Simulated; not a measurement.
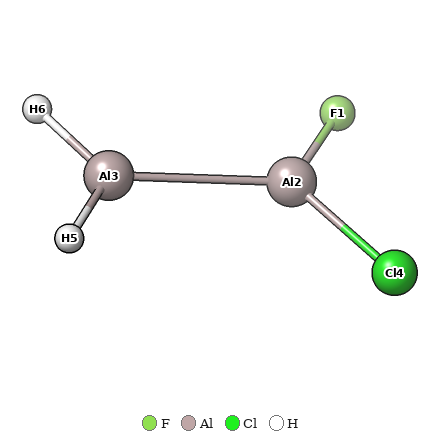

The system is Al₂ClFH₂ (SMILES [F][Al]([AlH2])[Cl]) with the probe F-; the picture shows it without the atoms that are moved over the map. The probe is moved over a plane parallel to the molecule's main plane, 2.37 Å above it. First axis: x of the probe's F atom. Second axis: y of the probe's F atom. Nothing is relaxed (molecule and probe rigid). Grid: 15 × 11 points. Points are written as (first, second). Energies: eV, counted from the lowest grid point. All numbers below come from RHF/def2-SVPD.

Range: x of the probe's F atom from −4.62 to 4.62 Å; y of the probe's F atom from −3.30 to 3.30 Å.

Q: Predict the map.

A: The lowest grid point is at (1.98 Å, 0.00 Å) [nearest 1 Al at 2.46 Å]. The bottom of the well lies between grid points, at about (2.06 Å, 0.33 Å), about 0.073 eV lower on the interpolated surface. The highest grid point, (−1.98 Å, 1.32 Å) [nearest 1 Cl at 2.39 Å], lies 2.85 eV above the lowest. Fitted over the points near the minimum, the curvatures are about 0.78 and 1.5 eV/Å² along the soft and the stiff direction.

```csv
"y of the probe's F atom ↓, x of the probe's F atom →",−4.62,−3.96,−3.30,−2.64,−1.98,−1.32,−0.66,0.00,0.66,1.32,1.98,2.64,3.30,3.96,4.62
3.30,2.72,2.71,2.69,2.68,2.65,2.59,2.48,2.35,2.24,2.19,2.19,2.23,2.28,2.33,2.38
2.64,2.73,2.71,2.70,2.71,2.71,2.60,2.38,2.13,1.95,1.87,1.88,1.96,2.07,2.18,2.28
1.98,2.74,2.72,2.73,2.78,2.84,2.66,2.21,1.77,1.50,1.35,1.33,1.46,1.69,1.92,2.12
1.32,2.74,2.73,2.74,2.81,2.85,2.52,1.80,1.18,0.88,0.69,0.59,0.73,1.13,1.59,1.95
0.66,2.75,2.73,2.71,2.69,2.55,2.00,1.11,0.47,0.27,0.16,0.01,0.15,0.70,1.36,1.85
0.00,2.76,2.73,2.67,2.54,2.21,1.52,0.65,0.09,0.02,0.06,0.00,0.19,0.76,1.41,1.89
−0.66,2.76,2.73,2.66,2.50,2.18,1.61,0.92,0.44,0.36,0.45,0.51,0.74,1.20,1.68,2.02
−1.32,2.77,2.75,2.70,2.59,2.41,2.12,1.71,1.30,1.11,1.10,1.18,1.38,1.68,1.97,2.18
−1.98,2.78,2.78,2.76,2.71,2.65,2.56,2.38,2.07,1.82,1.72,1.74,1.86,2.02,2.18,2.30
−2.64,2.79,2.79,2.80,2.79,2.78,2.75,2.65,2.46,2.27,2.15,2.13,2.17,2.25,2.33,2.40
−3.30,2.79,2.80,2.81,2.82,2.82,2.80,2.74,2.62,2.50,2.41,2.37,2.37,2.39,2.43,2.47
```

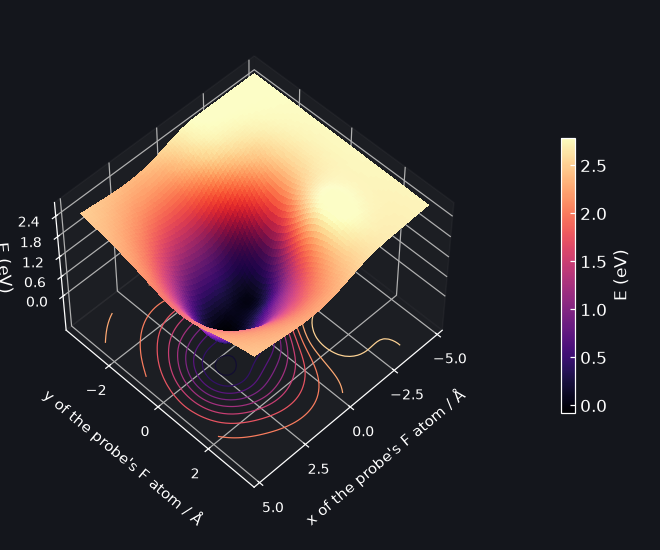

Drawn: a relief with its contours projected below, any walls above the top of the colour scale cut off. Between grid points the surface is interpolated.

The whole map (165 points run) took 10 min on 1 thread of Arm Neoverse V2, on a shared host.
